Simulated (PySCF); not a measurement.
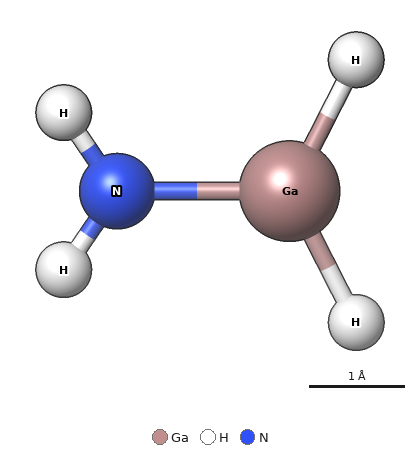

*The structure (ball-and-stick view, seen on its broad side). Sticks mark near contacts.*

## Run report: GaNH₄, frequency calculation

GaNH₄, computed with RKS PBE0-D4/def2-TZVP, density fitting (PySCF 2.14.0).

The geometry comes from this level: PBE0-D4/def2-TZVP.

Input
```python
import json, numpy as np
from pyscf import gto, scf, dft, mp, cc
EV, BOHR = 27.211386245988, 0.529177210903
mol = gto.M(atom="""
Ga -0.964302 0.386371 -0.007828
H -0.882725 1.814250 -0.633939
H -1.917542 -0.768490 -0.449574
N 0.160360 0.034377 1.370248
H 0.200511 -0.846493 1.853634
H 0.819851 0.696517 1.741609
""", basis="def2-tzvp", charge=0, spin=0, max_memory=7225, verbose=0)
def mean_field(mol, dm=None):
    mf = dft.RKS(mol, xc="pbe0").density_fit()
    mf.conv_tol = 1e-9; mf.grids.level = 4
    mf.kernel(dm0=dm)
    if not mf.converged: mf = mf.newton().run(mf.mo_coeff, mf.mo_occ)
    assert mf.converged
    return mf
def d4(mol):
    from pyscf.dispersion.dftd4 import DFTD4Dispersion
    real = gto.M(atom=[(mol.atom_pure_symbol(i), mol.atom_coord(i)) for i in range(6)], unit='B', charge=mol.charge, spin=None, basis='def2-svp', verbose=0)
    r = DFTD4Dispersion(real, xc="pbe0", atm=True).get_dispersion(grad=True); return r["energy"], r["gradient"]
def energy_and_gradient(mol, dm=None):
    mf = mean_field(mol, dm); e, g = d4(mol)
    return mf, (mf.e_tot + e) * EV, (mf.nuc_grad_method().kernel()[:6] + g) * EV / BOHR
out = {}
from pyscf.hessian import thermo
mf = mean_field(mol); n = mol.natm; h = mf.Hessian().kernel(); x0 = mol.atom_coords()
for i in range(n):
    for a in range(3):
        g = []
        for s in (1, -1):
            x = x0.copy(); x[i, a] += s * 0.005; g.append(d4(mol.set_geom_(x, unit='B', inplace=False))[1])
        h[i, :, a, :] += (g[0] - g[1]) / 0.01
w = thermo.harmonic_analysis(mol, h, imaginary_freq=False)['freq_wavenumber']; r = w[w > 0] * 1.239842e-4; T = [298.15, 498.15, 698.15, 898.15]
print("Vibrations: " + " ".join(f"{a:.2f}" for a in w) + f" cm⁻¹, zero-point energy {r.sum() / 2:.6f} eV")
A = [r.sum() / 2 + 8.617333e-5 * t * np.log(1 - np.exp(-r / 8.617333e-5 / t)).sum() for t in T]
out.update(energy=(mf.e_tot + d4(mol)[0]) * EV, converged=True, hessian=(h.transpose(0, 2, 1, 3).reshape(3 * n, -1) * EV / BOHR**2).round(5).tolist(), temperatures=T, free_energy=A)
out['s2'] = mf.spin_square()[0]; out['nelec'] = mol.nelec
print(f"Total energy {out['energy']:.6f} eV, <S^2> {out['s2']:.4f}")
json.dump(out, open("out.json", "w"), default=float)
```

Run on 4 threads of Arm Neoverse V1, 23 GiB of memory available, shared host.

Run as:
```bash
OMP_NUM_THREADS=4 python run.py
```

The program's output
```
Vibrations: 314.54 441.00 538.25 624.86 722.20 751.44 770.58 1564.95 2000.18 2000.51 3616.55 3722.64 cm⁻¹, zero-point energy 1.058063 eV
Total energy -53925.334677 eV, <S^2> 0.0000
```

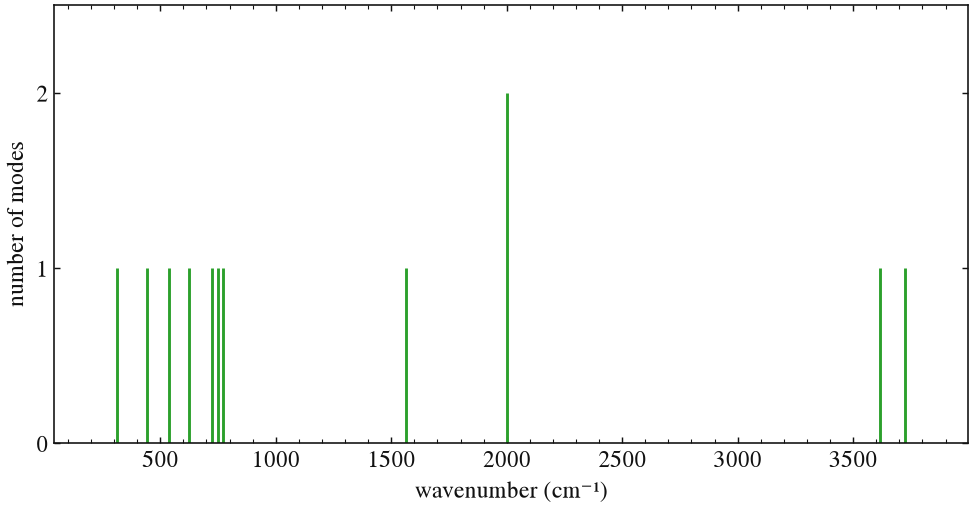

*Harmonic vibrational wavenumbers from the force constants; neighbouring modes closer than 15 cm⁻¹ are counted in one stick.*

12 modes from 315 to 3723 cm⁻¹, none imaginary.

Results in brief

```json
{"quantity": "outcome", "value": "converged"}
{"quantity": "total energy", "value": "−53925.3347 eV"}
{"quantity": "wall time", "value": "52 s (CPU time 3.1 min)"}
{"quantity": "peak memory", "value": "1.4 GiB"}
```
